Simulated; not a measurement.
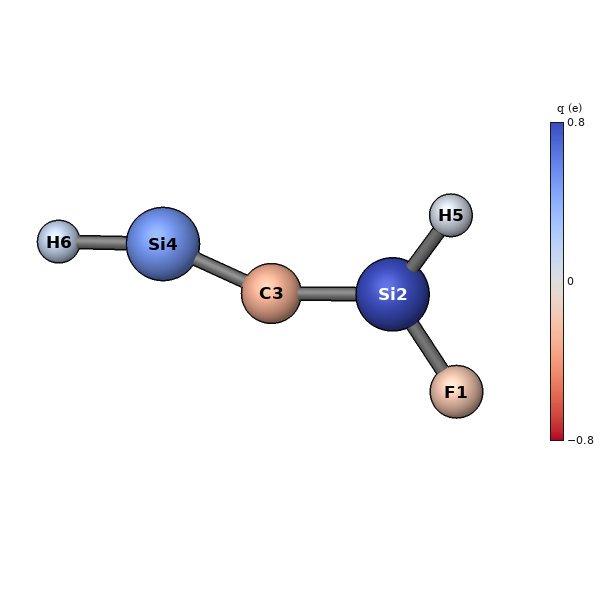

Atoms are coloured by their Mulliken charges. Charge +1, singlet. Computed geometry: PBE-D4/def2-SVP optimisation. No frequency run is at hand to confirm it as a minimum. Properties computed with RKS PBE-D4/def2-SVP.

List the Mulliken charges.

```tsv
atom	value (e)
F1	−0.19
Si2	0.79
C3	−0.29
Si4	0.50
H5	0.06
H6	0.13
```

Mulliken values depend strongly on the basis set and can even reverse the polarity of a bond.

Timing: a run of the calculation behind this (6 atoms in its input) took 17 s (wall time) on 2 threads of Intel Xeon Platinum 8259CL. The host was shared, so the time is rough. The program was a development build.
